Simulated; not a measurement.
## Molecular dynamics, with input and output: MoH2Cl4F2 (part 1 of 3)

MoH2Cl4F2, computed with RKS PBE/def2-SVP.

It belongs to a series of runs on one base structure; here: dynamics from the highest image of the converged band.

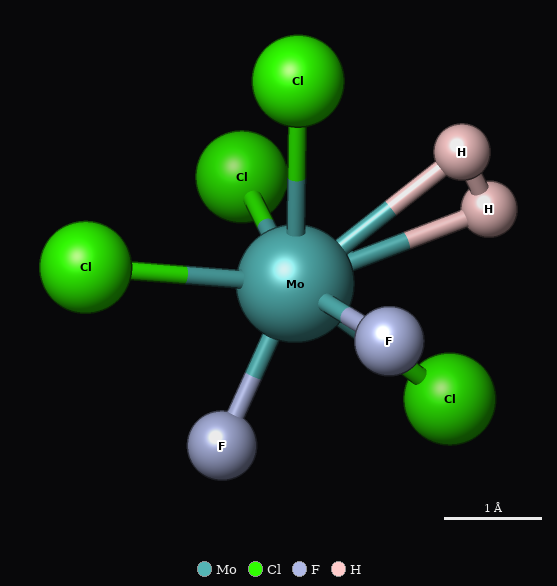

**Figure 1.** The input geometry (ball-and-stick view, seen at a tilt). Sticks mark near contacts. Bond lengths as drawn: Cl–Mo 2.29 to 2.43 Å, F–Mo 1.85 to 1.86 Å, H–H 0.80 Å and H–Mo 2.21 to 2.22 Å.

The input:
```yaml
crystal:
  periodic: [false, false, false]
  atoms:
    - { symbol: Mo, position_ang: [-0.010442, 0.201112, 0.085982] }
    - { symbol: Cl, position_ang: [-0.782843, 0.408168, 2.355946] }
    - { symbol: Cl, position_ang: [2.156433, 0.394582, -0.987198] }
    - { symbol: Cl, position_ang: [-0.139653, 2.473036, -0.137796] }
    - { symbol: Cl, position_ang: [-2.332438, -0.064409, -0.112272] }
    - { symbol: F, position_ang: [0.557102, -1.473058, 0.640112] }
    - { symbol: F, position_ang: [-0.290613, -0.413655, -1.6513] }
    - { symbol: H, position_ang: [1.860471, 0.731488, 1.153359] }
    - { symbol: H, position_ang: [1.334584, 0.733536, 1.755165] }
basis:
  gaussian: { orbitals: def2-SVP }
hamiltonian:
  xc: pbe
md:
  timestep: 0.5
  n_steps: 200
  ensemble: nve
  temperature: 300.0
  initial_velocities: maxwell_boltzmann
  seed: 3349
```

Run on 4 threads of Arm Neoverse V2, 24 GiB of memory available, shared host.

Command:
```bash
dft run input.yaml --threads 4 --pin off --max-ram 5120MiB --backend cpu --events-out ev --progress --plain --runs-dir out
```

Output:
```
Engine: dft, aarch64-unknown-linux-gnu
Functional definition: PBE
  parameter kappa = 0.804
  parameter beta = 0.06672455060314922
  exchange = pbe_x(kappa = kappa, mu = beta*pi^2/3)
  correlation = pbe_c(beta = beta)
1495 factors; their error is unknown
mean field evaluation 1: about -57364.9480 eV, gradient 6.1e1 eV
mean field evaluation 2: about -57035.9193 eV, gradient 3.6e2 eV
mean field evaluation 4: about -57367.8088 eV, gradient 4.6e1 eV
mean field evaluation 8: about -57372.3374 eV, gradient 3.8e0 eV
mean field evaluation 16: about -57372.2918 eV, gradient 3.6e-2 eV
mean field evaluation 32: about -57372.2233 eV, gradient 1.3e0 eV
mean field -57372.29180456 eV, -2108.3928354814 hartree, gradient 3.7e-5 eV, S^2 0.000000; 3 other end points of the search recorded, 0 dependent functions left out
the calculation of the forces begins
reference -57372.29188019 eV, -2108.3928382610 hartree; 51, 51 occupied and 90, 90 virtual orbitals, 1495 factors
md step     0: t =     0.00 fs  T =   300.0 K  F+E_penalty+E_count = -57372.29180456 eV  E_kin = 0.271446 eV  conserved = -57372.02035856 eV  (92 SCF iters)
these checks for a lower state are left out or cut short: starts, cluster_reference, orbital_swaps, neighbouring_geometries, increment
1495 factors; their error is unknown
mean field -57372.29091390 eV, -2108.3928027505 hartree, gradient 1.4e-5 eV, S^2 0.000000; 0 other end points of the search recorded, 0 dependent functions left out
the calculation of the forces begins
reference -57372.29098955 eV, -2108.3928055303 hartree; 51, 51 occupied and 90, 90 virtual orbitals, 1495 factors
md step     1: t =     0.50 fs  T =   299.0 K  F+E_penalty+E_count = -57372.29091390 eV  E_kin = 0.270554 eV  conserved = -57372.02035963 eV  (38 SCF iters)
[... from here on the SCF iterations and repeated set-up lines of each step are left out, up to the last step ...]
md step     2: t =     1.00 fs  T =   296.2 K  F+E_penalty+E_count = -57372.28833119 eV  E_kin = 0.267993 eV  conserved = -57372.02033829 eV  (38 SCF iters)
md step     3: t =     1.50 fs  T =   291.9 K  F+E_penalty+E_count = -57372.28443219 eV  E_kin = 0.264128 eV  conserved = -57372.02030402 eV  (37 SCF iters)
md step     4: t =     2.00 fs  T =   286.8 K  F+E_penalty+E_count = -57372.27978862 eV  E_kin = 0.259519 eV  conserved = -57372.02026966 eV  (37 SCF iters)
md step     5: t =     2.50 fs  T =   281.5 K  F+E_penalty+E_count = -57372.27495841 eV  E_kin = 0.254711 eV  conserved = -57372.02024778 eV  (37 SCF iters)
md step     6: t =     3.00 fs  T =   276.4 K  F+E_penalty+E_count = -57372.27029514 eV  E_kin = 0.250051 eV  conserved = -57372.02024402 eV  (37 SCF iters)
md step     7: t =     3.50 fs  T =   271.4 K  F+E_penalty+E_count = -57372.26584652 eV  E_kin = 0.245587 eV  conserved = -57372.02025931 eV  (39 SCF iters)
md step     8: t =     4.00 fs  T =   266.4 K  F+E_penalty+E_count = -57372.26135571 eV  E_kin = 0.241070 eV  conserved = -57372.02028614 eV  (38 SCF iters)
md step     9: t =     4.50 fs  T =   260.9 K  F+E_penalty+E_count = -57372.25637920 eV  E_kin = 0.236068 eV  conserved = -57372.02031166 eV  (39 SCF iters)
md step    10: t =     5.00 fs  T =   254.4 K  F+E_penalty+E_count = -57372.25048832 eV  E_kin = 0.230166 eV  conserved = -57372.02032248 eV  (39 SCF iters)
md step    11: t =     5.50 fs  T =   246.7 K  F+E_penalty+E_count = -57372.24348967 eV  E_kin = 0.223181 eV  conserved = -57372.02030845 eV  (39 SCF iters)
md step    12: t =     6.00 fs  T =   238.0 K  F+E_penalty+E_count = -57372.23557753 eV  E_kin = 0.215307 eV  conserved = -57372.02027079 eV  (38 SCF iters)
md step    13: t =     6.50 fs  T =   228.9 K  F+E_penalty+E_count = -57372.22731658 eV  E_kin = 0.207093 eV  conserved = -57372.02022310 eV  (39 SCF iters)
md step    14: t =     7.00 fs  T =   220.2 K  F+E_penalty+E_count = -57372.21942892 eV  E_kin = 0.199242 eV  conserved = -57372.02018662 eV  (39 SCF iters)
md step    15: t =     7.50 fs  T =   212.5 K  F+E_penalty+E_count = -57372.21246876 eV  E_kin = 0.192291 eV  conserved = -57372.02017822 eV  (39 SCF iters)
md step    16: t =     8.00 fs  T =   206.0 K  F+E_penalty+E_count = -57372.20656662 eV  E_kin = 0.186367 eV  conserved = -57372.02019947 eV  (39 SCF iters)
md step    17: t =     8.50 fs  T =   200.2 K  F+E_penalty+E_count = -57372.20140346 eV  E_kin = 0.181168 eV  conserved = -57372.02023572 eV  (38 SCF iters)
md step    18: t =     9.00 fs  T =   194.7 K  F+E_penalty+E_count = -57372.19642891 eV  E_kin = 0.176163 eV  conserved = -57372.02026596 eV  (38 SCF iters)
md step    19: t =     9.50 fs  T =   188.9 K  F+E_penalty+E_count = -57372.19118034 eV  E_kin = 0.170905 eV  conserved = -57372.02027510 eV  (39 SCF iters)
md step    20: t =    10.00 fs  T =   182.6 K  F+E_penalty+E_count = -57372.18551649 eV  E_kin = 0.165256 eV  conserved = -57372.02026068 eV  (38 SCF iters)
md step    21: t =    10.50 fs  T =   176.2 K  F+E_penalty+E_count = -57372.17966060 eV  E_kin = 0.159429 eV  conserved = -57372.02023145 eV  (38 SCF iters)
md step    22: t =    11.00 fs  T =   170.1 K  F+E_penalty+E_count = -57372.17406923 eV  E_kin = 0.153868 eV  conserved = -57372.02020141 eV  (38 SCF iters)
md step    23: t =    11.50 fs  T =   164.7 K  F+E_penalty+E_count = -57372.16921585 eV  E_kin = 0.149033 eV  conserved = -57372.02018312 eV  (39 SCF iters)
md step    24: t =    12.00 fs  T =   160.5 K  F+E_penalty+E_count = -57372.16538932 eV  E_kin = 0.145205 eV  conserved = -57372.02018403 eV  (39 SCF iters)
md step    25: t =    12.50 fs  T =   157.3 K  F+E_penalty+E_count = -57372.16257470 eV  E_kin = 0.142370 eV  conserved = -57372.02020429 eV  (39 SCF iters)
md step    26: t =    13.00 fs  T =   155.0 K  F+E_penalty+E_count = -57372.16045049 eV  E_kin = 0.140214 eV  conserved = -57372.02023685 eV  (38 SCF iters)
md step    27: t =    13.50 fs  T =   152.8 K  F+E_penalty+E_count = -57372.15850141 eV  E_kin = 0.138233 eV  conserved = -57372.02026891 eV  (38 SCF iters)
md step    28: t =    14.00 fs  T =   150.2 K  F+E_penalty+E_count = -57372.15621691 eV  E_kin = 0.135930 eV  conserved = -57372.02028702 eV  (38 SCF iters)
md step    29: t =    14.50 fs  T =   147.0 K  F+E_penalty+E_count = -57372.15330436 eV  E_kin = 0.133022 eV  conserved = -57372.02028211 eV  (38 SCF iters)
md step    30: t =    15.00 fs  T =   143.2 K  F+E_penalty+E_count = -57372.14982525 eV  E_kin = 0.129569 eV  conserved = -57372.02025596 eV  (38 SCF iters)
md step    31: t =    15.50 fs  T =   139.2 K  F+E_penalty+E_count = -57372.14616535 eV  E_kin = 0.125943 eV  conserved = -57372.02022281 eV  (38 SCF iters)
md step    32: t =    16.00 fs  T =   135.5 K  F+E_penalty+E_count = -57372.14282215 eV  E_kin = 0.122621 eV  conserved = -57372.02020132 eV  (38 SCF iters)
md step    33: t =    16.50 fs  T =   132.5 K  F+E_penalty+E_count = -57372.14011428 eV  E_kin = 0.119909 eV  conserved = -57372.02020545 eV  (38 SCF iters)
md step    34: t =    17.00 fs  T =   130.1 K  F+E_penalty+E_count = -57372.13798002 eV  E_kin = 0.117747 eV  conserved = -57372.02023320 eV  (39 SCF iters)
md step    35: t =    17.50 fs  T =   127.9 K  F+E_penalty+E_count = -57372.13600495 eV  E_kin = 0.115736 eV  conserved = -57372.02026897 eV  (38 SCF iters)
md step    36: t =    18.00 fs  T =   125.3 K  F+E_penalty+E_count = -57372.13365774 eV  E_kin = 0.113365 eV  conserved = -57372.02029323 eV  (39 SCF iters)
md step    37: t =    18.50 fs  T =   121.9 K  F+E_penalty+E_count = -57372.13058409 eV  E_kin = 0.110290 eV  conserved = -57372.02029383 eV  (39 SCF iters)
md step    38: t =    19.00 fs  T =   117.7 K  F+E_penalty+E_count = -57372.12678961 eV  E_kin = 0.106518 eV  conserved = -57372.02027197 eV  (38 SCF iters)
md step    39: t =    19.50 fs  T =   113.2 K  F+E_penalty+E_count = -57372.12263036 eV  E_kin = 0.102392 eV  conserved = -57372.02023797 eV  (39 SCF iters)
md step    40: t =    20.00 fs  T =   108.8 K  F+E_penalty+E_count = -57372.11865079 eV  E_kin = 0.098445 eV  conserved = -57372.02020613 eV  (39 SCF iters)
md step    41: t =    20.50 fs  T =   105.2 K  F+E_penalty+E_count = -57372.11535959 eV  E_kin = 0.095171 eV  conserved = -57372.02018843 eV  (39 SCF iters)
md step    42: t =    21.00 fs  T =   102.6 K  F+E_penalty+E_count = -57372.11303929 eV  E_kin = 0.092848 eV  conserved = -57372.02019084 eV  (39 SCF iters)
md step    43: t =    21.50 fs  T =   101.1 K  F+E_penalty+E_count = -57372.11165129 eV  E_kin = 0.091440 eV  conserved = -57372.02021166 eV  (38 SCF iters)
md step    44: t =    22.00 fs  T =   100.2 K  F+E_penalty+E_count = -57372.11086310 eV  E_kin = 0.090621 eV  conserved = -57372.02024216 eV  (39 SCF iters)
md step    45: t =    22.50 fs  T =    99.4 K  F+E_penalty+E_count = -57372.11018990 eV  E_kin = 0.089922 eV  conserved = -57372.02026820 eV  (39 SCF iters)
md step    46: t =    23.00 fs  T =    98.3 K  F+E_penalty+E_count = -57372.10921256 eV  E_kin = 0.088936 eV  conserved = -57372.02027667 eV  (121 SCF iters)
md step    47: t =    23.50 fs  T =    96.7 K  F+E_penalty+E_count = -57372.10778799 eV  E_kin = 0.087528 eV  conserved = -57372.02026043 eV  (39 SCF iters)
md step    48: t =    24.00 fs  T =    95.0 K  F+E_penalty+E_count = -57372.10615405 eV  E_kin = 0.085930 eV  conserved = -57372.02022412 eV  (39 SCF iters)
md step    49: t =    24.50 fs  T =    93.6 K  F+E_penalty+E_count = -57372.10484808 eV  E_kin = 0.084662 eV  conserved = -57372.02018612 eV  (39 SCF iters)
md step    50: t =    25.00 fs  T =    93.1 K  F+E_penalty+E_count = -57372.10443957 eV  E_kin = 0.084273 eV  conserved = -57372.02016656 eV  (30 SCF iters)
md step    51: t =    25.50 fs  T =    94.0 K  F+E_penalty+E_count = -57372.10521960 eV  E_kin = 0.085042 eV  conserved = -57372.02017738 eV  (30 SCF iters)
md step    52: t =    26.00 fs  T =    95.9 K  F+E_penalty+E_count = -57372.10702603 eV  E_kin = 0.086813 eV  conserved = -57372.02021315 eV  (37 SCF iters)
md step    53: t =    26.50 fs  T =    98.4 K  F+E_penalty+E_count = -57372.10932450 eV  E_kin = 0.089069 eV  conserved = -57372.02025523 eV  (38 SCF iters)
md step    54: t =    27.00 fs  T =   100.8 K  F+E_penalty+E_count = -57372.11148896 eV  E_kin = 0.091205 eV  conserved = -57372.02028358 eV  (38 SCF iters)
md step    55: t =    27.50 fs  T =   102.6 K  F+E_penalty+E_count = -57372.11310616 eV  E_kin = 0.092819 eV  conserved = -57372.02028762 eV  (38 SCF iters)
md step    56: t =    28.00 fs  T =   103.7 K  F+E_penalty+E_count = -57372.11413944 eV  E_kin = 0.093870 eV  conserved = -57372.02026943 eV  (37 SCF iters)
md step    57: t =    28.50 fs  T =   104.6 K  F+E_penalty+E_count = -57372.11489812 eV  E_kin = 0.094658 eV  conserved = -57372.02024035 eV  (37 SCF iters)
md step    58: t =    29.00 fs  T =   105.7 K  F+E_penalty+E_count = -57372.11586414 eV  E_kin = 0.095650 eV  conserved = -57372.02021385 eV  (38 SCF iters)
md step    59: t =    29.50 fs  T =   107.5 K  F+E_penalty+E_count = -57372.11747661 eV  E_kin = 0.097276 eV  conserved = -57372.02020070 eV  (39 SCF iters)
md step    60: t =    30.00 fs  T =   110.2 K  F+E_penalty+E_count = -57372.11995701 eV  E_kin = 0.099751 eV  conserved = -57372.02020587 eV  (38 SCF iters)
md step    61: t =    30.50 fs  T =   113.8 K  F+E_penalty+E_count = -57372.12322539 eV  E_kin = 0.102997 eV  conserved = -57372.02022804 eV  (39 SCF iters)
md step    62: t =    31.00 fs  T =   117.9 K  F+E_penalty+E_count = -57372.12692106 eV  E_kin = 0.106661 eV  conserved = -57372.02025986 eV  (39 SCF iters)
md step    63: t =    31.50 fs  T =   121.8 K  F+E_penalty+E_count = -57372.13051868 eV  E_kin = 0.110229 eV  conserved = -57372.02029011 eV  (39 SCF iters)
md step    64: t =    32.00 fs  T =   125.1 K  F+E_penalty+E_count = -57372.13350651 eV  E_kin = 0.113199 eV  conserved = -57372.02030765 eV  (39 SCF iters)
md step    65: t =    32.50 fs  T =   127.4 K  F+E_penalty+E_count = -57372.13556765 eV  E_kin = 0.115262 eV  conserved = -57372.02030515 eV  (39 SCF iters)
md step    66: t =    33.00 fs  T =   128.7 K  F+E_penalty+E_count = -57372.13669403 eV  E_kin = 0.116410 eV  conserved = -57372.02028357 eV  (39 SCF iters)
md step    67: t =    33.50 fs  T =   129.2 K  F+E_penalty+E_count = -57372.13716951 eV  E_kin = 0.116915 eV  conserved = -57372.02025401 eV  (38 SCF iters)
md step    68: t =    34.00 fs  T =   129.5 K  F+E_penalty+E_count = -57372.13741010 eV  E_kin = 0.117178 eV  conserved = -57372.02023173 eV  (38 SCF iters)
md step    69: t =    34.50 fs  T =   129.9 K  F+E_penalty+E_count = -57372.13773788 eV  E_kin = 0.117510 eV  conserved = -57372.02022789 eV  (38 SCF iters)
md step    70: t =    35.00 fs  T =   130.4 K  F+E_penalty+E_count = -57372.13821445 eV  E_kin = 0.117972 eV  conserved = -57372.02024279 eV  (39 SCF iters)
md step    71: t =    35.50 fs  T =   130.8 K  F+E_penalty+E_count = -57372.13863448 eV  E_kin = 0.118369 eV  conserved = -57372.02026594 eV  (37 SCF iters)
md step    72: t =    36.00 fs  T =   130.9 K  F+E_penalty+E_count = -57372.13867871 eV  E_kin = 0.118396 eV  conserved = -57372.02028258 eV  (37 SCF iters)
md step    73: t =    36.50 fs  T =   130.2 K  F+E_penalty+E_count = -57372.13812778 eV  E_kin = 0.117845 eV  conserved = -57372.02028279 eV  (38 SCF iters)
md step    74: t =    37.00 fs  T =   129.0 K  F+E_penalty+E_count = -57372.13701114 eV  E_kin = 0.116746 eV  conserved = -57372.02026543 eV  (37 SCF iters)
md step    75: t =    37.50 fs  T =   127.5 K  F+E_penalty+E_count = -57372.13562487 eV  E_kin = 0.115388 eV  conserved = -57372.02023713 eV  (37 SCF iters)
md step    76: t =    38.00 fs  T =   126.2 K  F+E_penalty+E_count = -57372.13442912 eV  E_kin = 0.114221 eV  conserved = -57372.02020799 eV  (38 SCF iters)
md step    77: t =    38.50 fs  T =   125.7 K  F+E_penalty+E_count = -57372.13388805 eV  E_kin = 0.113700 eV  conserved = -57372.02018817 eV  (38 SCF iters)
md step    78: t =    39.00 fs  T =   126.1 K  F+E_penalty+E_count = -57372.13431722 eV  E_kin = 0.114134 eV  conserved = -57372.02018366 eV  (38 SCF iters)
md step    79: t =    39.50 fs  T =   127.8 K  F+E_penalty+E_count = -57372.13579201 eV  E_kin = 0.115597 eV  conserved = -57372.02019473 eV  (37 SCF iters)
md step    80: t =    40.00 fs  T =   130.3 K  F+E_penalty+E_count = -57372.13814137 eV  E_kin = 0.117925 eV  conserved = -57372.02021635 eV  (38 SCF iters)
md step    81: t =    40.50 fs  T =   133.5 K  F+E_penalty+E_count = -57372.14102819 eV  E_kin = 0.120789 eV  conserved = -57372.02023940 eV  (39 SCF iters)
md step    82: t =    41.00 fs  T =   136.9 K  F+E_penalty+E_count = -57372.14409660 eV  E_kin = 0.123843 eV  conserved = -57372.02025311 eV  (38 SCF iters)
md step    83: t =    41.50 fs  T =   140.2 K  F+E_penalty+E_count = -57372.14714186 eV  E_kin = 0.126893 eV  conserved = -57372.02024920 eV  (38 SCF iters)
md step    84: t =    42.00 fs  T =   143.7 K  F+E_penalty+E_count = -57372.15023553 eV  E_kin = 0.130009 eV  conserved = -57372.02022675 eV  (39 SCF iters)
md step    85: t =    42.50 fs  T =   147.6 K  F+E_penalty+E_count = -57372.15373458 eV  E_kin = 0.133540 eV  conserved = -57372.02019450 eV  (38 SCF iters)
md step    86: t =    43.00 fs  T =   152.5 K  F+E_penalty+E_count = -57372.15814215 eV  E_kin = 0.137974 eV  conserved = -57372.02016824 eV  (37 SCF iters)
md step    87: t =    43.50 fs  T =   158.8 K  F+E_penalty+E_count = -57372.16386441 eV  E_kin = 0.143701 eV  conserved = -57372.02016332 eV  (38 SCF iters)
md step    88: t =    44.00 fs  T =   166.7 K  F+E_penalty+E_count = -57372.17098178 eV  E_kin = 0.150797 eV  conserved = -57372.02018476 eV  (37 SCF iters)
md step    89: t =    44.50 fs  T =   175.7 K  F+E_penalty+E_count = -57372.17916822 eV  E_kin = 0.158943 eV  conserved = -57372.02022537 eV  (37 SCF iters)
md step    90: t =    45.00 fs  T =   185.2 K  F+E_penalty+E_count = -57372.18780208 eV  E_kin = 0.167532 eV  conserved = -57372.02026982 eV  (37 SCF iters)
md step    91: t =    45.50 fs  T =   194.4 K  F+E_penalty+E_count = -57372.19620213 eV  E_kin = 0.175899 eV  conserved = -57372.02030293 eV  (37 SCF iters)
md step    92: t =    46.00 fs  T =   202.8 K  F+E_penalty+E_count = -57372.20385936 eV  E_kin = 0.183542 eV  conserved = -57372.02031772 eV  (37 SCF iters)
md step    93: t =    46.50 fs  T =   210.3 K  F+E_penalty+E_count = -57372.21055567 eV  E_kin = 0.190240 eV  conserved = -57372.02031530 eV  (37 SCF iters)
md step    94: t =    47.00 fs  T =   216.7 K  F+E_penalty+E_count = -57372.21634935 eV  E_kin = 0.196047 eV  conserved = -57372.02030264 eV  (38 SCF iters)
md step    95: t =    47.50 fs  T =   222.3 K  F+E_penalty+E_count = -57372.22146621 eV  E_kin = 0.201178 eV  conserved = -57372.02028855 eV  (38 SCF iters)
md step    96: t =    48.00 fs  T =   227.5 K  F+E_penalty+E_count = -57372.22616124 eV  E_kin = 0.205881 eV  conserved = -57372.02027999 eV  (38 SCF iters)
md step    97: t =    48.50 fs  T =   232.4 K  F+E_penalty+E_count = -57372.23060405 eV  E_kin = 0.210323 eV  conserved = -57372.02028078 eV  (38 SCF iters)
md step    98: t =    49.00 fs  T =   237.1 K  F+E_penalty+E_count = -57372.23481321 eV  E_kin = 0.214522 eV  conserved = -57372.02029138 eV  (38 SCF iters)
md step    99: t =    49.50 fs  T =   241.3 K  F+E_penalty+E_count = -57372.23864474 eV  E_kin = 0.218335 eV  conserved = -57372.02030946 eV  (38 SCF iters)
md step   100: t =    50.00 fs  T =   244.8 K  F+E_penalty+E_count = -57372.24182657 eV  E_kin = 0.221496 eV  conserved = -57372.02033054 eV  (38 SCF iters)
md step   101: t =    50.50 fs  T =   247.2 K  F+E_penalty+E_count = -57372.24402669 eV  E_kin = 0.223677 eV  conserved = -57372.02034949 eV  (38 SCF iters)
md step   102: t =    51.00 fs  T =   248.2 K  F+E_penalty+E_count = -57372.24493755 eV  E_kin = 0.224576 eV  conserved = -57372.02036130 eV  (38 SCF iters)
md step   103: t =    51.50 fs  T =   247.6 K  F+E_penalty+E_count = -57372.24435944 eV  E_kin = 0.223998 eV  conserved = -57372.02036193 eV  (38 SCF iters)
md step   104: t =    52.00 fs  T =   245.3 K  F+E_penalty+E_count = -57372.24226401 eV  E_kin = 0.221914 eV  conserved = -57372.02035000 eV  (38 SCF iters)
md step   105: t =    52.50 fs  T =   241.5 K  F+E_penalty+E_count = -57372.23881889 eV  E_kin = 0.218492 eV  conserved = -57372.02032716 eV  (38 SCF iters)
md step   106: t =    53.00 fs  T =   236.6 K  F+E_penalty+E_count = -57372.23436465 eV  E_kin = 0.214066 eV  conserved = -57372.02029856 eV  (38 SCF iters)
```

The PBE/def2-SVP dynamics run behind this (9 atoms in its input) took 8.8 min on 4 threads of Arm Neoverse V2. The machine was shared, so the time is rough. The program was a development build.
